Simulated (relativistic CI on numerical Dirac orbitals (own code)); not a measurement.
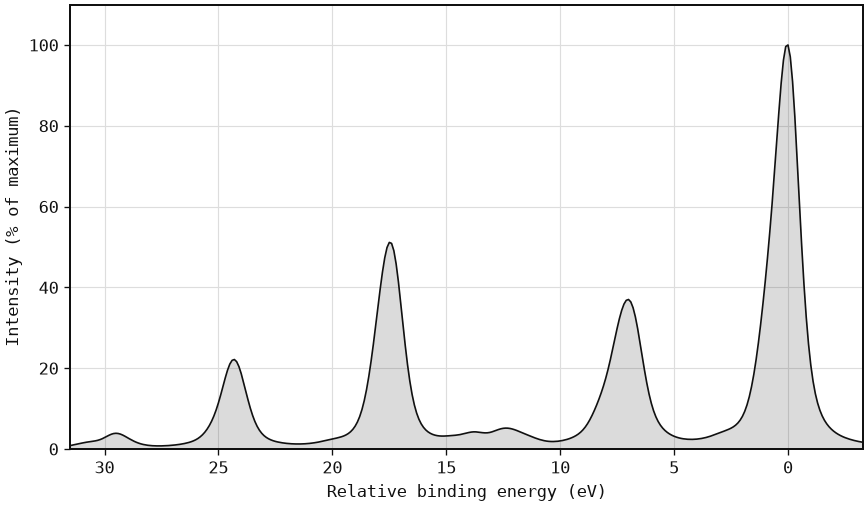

2p photoemission of nominal Ni²⁺ (d⁸) with U_dd = 4.8, U_pd = 7.2, 10Dq = 1.25 (ligand 1.2), V(eg) = 2.9, V(t2g) = −1.46 eV, final-state hopping scaled by 1. Charge-transfer multiplet model of a cubic metal–ligand cluster, up to 2 ligand holes (L), atomic integrals computed for Dirac–Coulomb–Breit ions and scaled by 0.7, 20 K, Voigt broadening (Lorentzian 0.6 eV, Gaussian 0.8 eV). Energies are counted from the highest peak in the lower part of the range.

Estimate the charge-transfer energy Δ and the make-up of the ground state.

Answer. Δ = 3.1 eV, below U_dd, on the charge-transfer side of the Zaanen–Sawatzky–Allen scheme. The ground state is 66 % d⁸, 32 % d⁹L and 2 % d¹⁰L², with 8.36 d electrons and S = 1.00. The main maxima lie at 0.0 eV (100), 7.0 eV (37), 17.5 eV (51) and 24.3 eV (22), heights in % of the largest. The features below about 10 eV belong to the 2p₃/₂ hole, those above mostly to the 2p₁/₂ hole.
